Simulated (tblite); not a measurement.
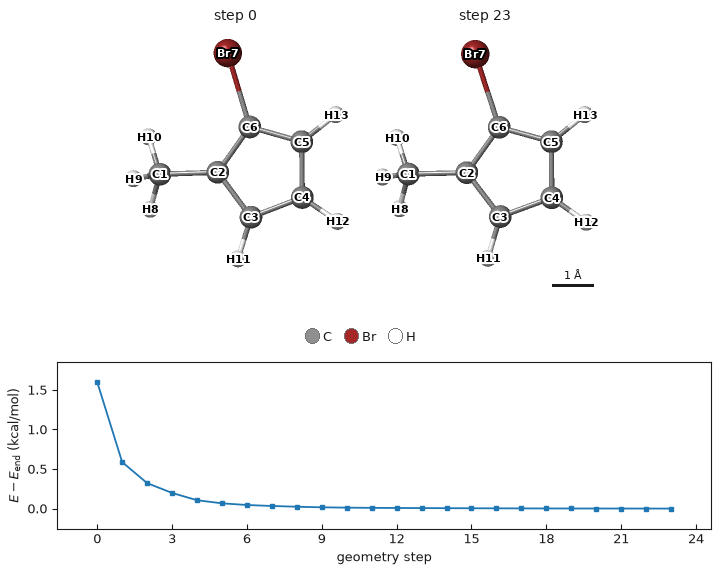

First and last geometry of a relaxation of C6H6Br (charge −1), with the history of the run. Style: ball-and-stick. Shown at a tilt.

Method: GFN2-xTB geometry optimisation, gas phase (tblite 0.8.0). 

Q: What do the curves and the structures tell?

A: It converged. The atom that moves furthest after the best rigid fit is Br7 (0.047 Å). By element the largest moves are Br 0.047 Å, H 0.044 Å, C 0.020 Å. Among the contacts that change: C1–H10 1.133 → 1.092 Å, C1–C2 1.479 → 1.496 Å, C2–C3 1.414 → 1.397 Å, C5–H13 1.095 → 1.080 Å. Bond angles that change, for instance: H9–C1–H10 110.4° → 107.5°, H8–C1–H9 105.1° → 107.5°. Over 23 geometry steps the energy falls by 1.60 kcal/mol.

```
step  E − E(0), kcal/mol
   0                0.00
   1               -1.01
   2               -1.28
   3               -1.40
   4               -1.49
   5               -1.53
   6               -1.56
   7               -1.57
   8               -1.58
   9               -1.58
  10               -1.59
  11               -1.59
  12               -1.59
  13               -1.59
  14               -1.60
  15               -1.60
  16               -1.60
  17               -1.60
  18               -1.60
  19               -1.60
  20               -1.60
  21               -1.60
  22               -1.60
  23               -1.60
```
